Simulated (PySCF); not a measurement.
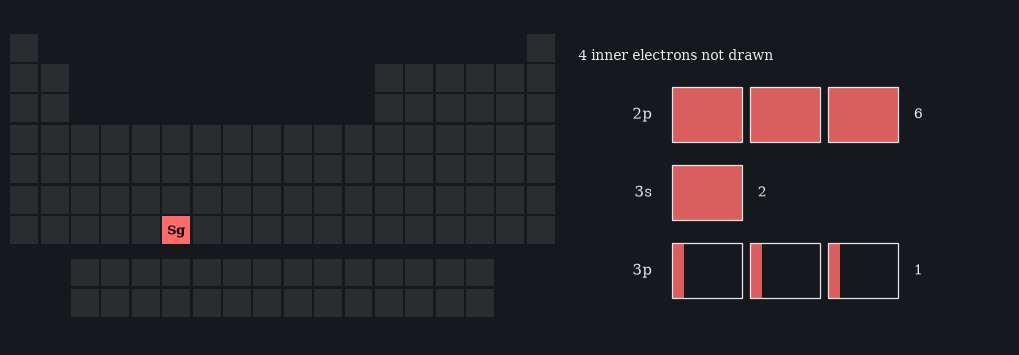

*Left, the place of seaborgium in the periodic table; right, the outer shells of the nominal configuration: a box for each of the 2l + 1 orbitals, shaded by the share of the shell that is filled, with the electron count at the right.*

# Atomic calculation, with input and output: Sg⁹³⁺

System: Sg⁹³⁺, configuration 1s2 2s2 2p6 3s2 3p1, multiplicity 2.
Method: unrestricted PBE0, even-tempered 16s13p4d4f, spin-free X2C-1e, Gaussian nucleus (PySCF).

Input:
```python
from pyscf import gto, scf, dft, mp, cc
mol = gto.M(atom="Sg 0 0 0", charge=93, spin=1, symmetry="D2h",
            basis=gto.etbs([(0, 16, 38, 2.5), (1, 13, 49, 2.5), (2, 4, 180, 2.7), (3, 4, 280, 2.7)]),
            nucmod="G")
mf = dft.UKS(mol, xc="PBE0").sfx2c1e()
mf.irrep_nelec = {'Ag': (3, 3), 'B1u': (1, 1), 'B2u': (2, 1), 'B3u': (1, 1)}
mf.kernel()
```

The script is an equivalent of what the driver set up; the driver started from orbitals of its own, so the log can be shorter than this script's would be, and it computed the properties (radii, ⟨L²⟩, response) afterwards. It held the occupations shell by shell, which the script's counts by irreducible representation don't always enforce.

Hardware: 1 CPU thread, shared host.

Log (extracts):
```
damping factor = 0
level_shift factor = 0
DIIS = <class 'pyscf.scf.diis.CDIIS'>
diis_start_cycle = 1
diis_space = 10
diis_damp = 0
SCF conv_tol = 1e-09
SCF conv_tol_grad = None
number electrons alpha = 7  beta = 6
XC functionals = PBE0
    C. Adamo and V. Barone.,  J. Chem. Phys. 110, 6158 (1999)
    M. Ernzerhof and G. E. Scuseria.,  J. Chem. Phys. 110, 5029 (1999)
cycle= 1 E= -27288.2423456807  delta_E= -0.0267  |g|= 0.0606  |ddm|= 0.0106
cycle= 2 E= -27288.242348065  delta_E= -2.38e-06  |g|= 0.000993  |ddm|= 0.000221
cycle= 3 E= -27288.2423480668  delta_E= -1.84e-09  |g|= 2.88e-05  |ddm|= 6.33e-06
cycle= 4 E= -27288.2423480668  delta_E=    0  |g|= 8.45e-07  |ddm|= 2.32e-07
converged SCF energy = -27288.2423480668  <S^2> = 0.75003304  2S+1 = 2.000033
```

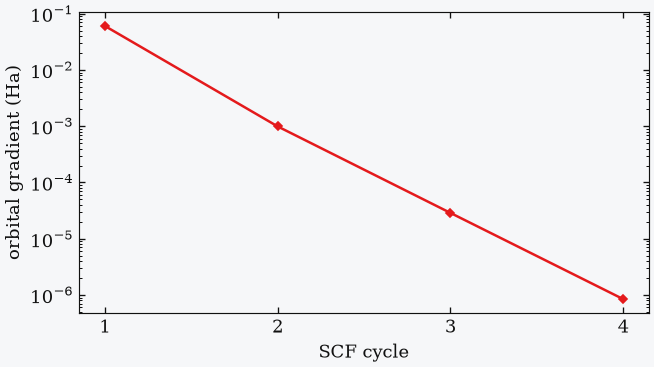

*Convergence: orbital gradient against the SCF cycle.*

The residual falls at every step. It goes from 0.061 to 8.4×10⁻⁷ in 4 steps.

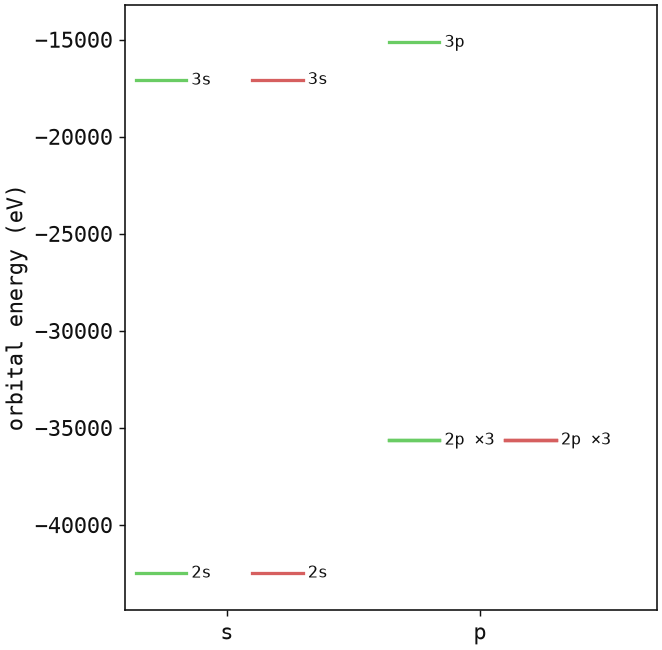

*Orbital energies of the mean field, from the top down to −42.48 keV, by angular momentum, α spin at the left of each column and β at the right; ×n counts the orbitals under one label.*

The highest filled orbital is 3p α at −15.15 keV, the lowest empty one p α at −15.10 keV.

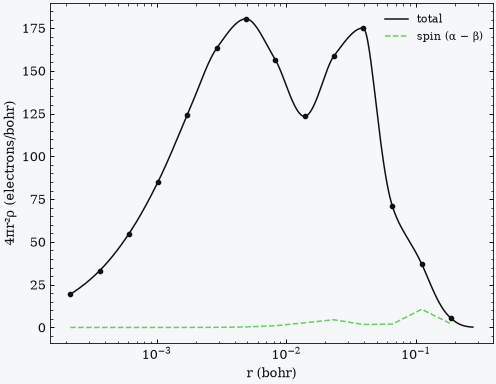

*Spherically averaged radial density 4πr²ρ of the mean field and its spin part; markers are the stored points, which are sparse, and the line is a monotone interpolation between them.*

The largest stored value is 180 electrons/bohr at r = 0.0049 bohr. Root-mean-square radii of the shells: 1s 0.0120, 2p 0.0477, 2s 0.0486, 3s 0.119, 3p 0.124 bohr.

Summary:

| quantity | value |
| --- | --- |
| outcome | converged |
| total energy | −27288.2423 hartree |
| ⟨S²⟩ | 0.750 |
| ⟨L²⟩ | 2.00 |
| static polarisability | 0.000233 bohr³ |
| C₆ of the like pair | 3.38×10⁻⁶ hartree bohr⁶ |
| SCF iterations | 4 |
| CPU time | 8.4 s (integrals apart) |

Notes:

Radii and densities are those of the two-component orbitals, without the picture-change correction, so the innermost s shells come out slightly too small (about 1 % for 1s near Z = 40, more for heavier atoms).
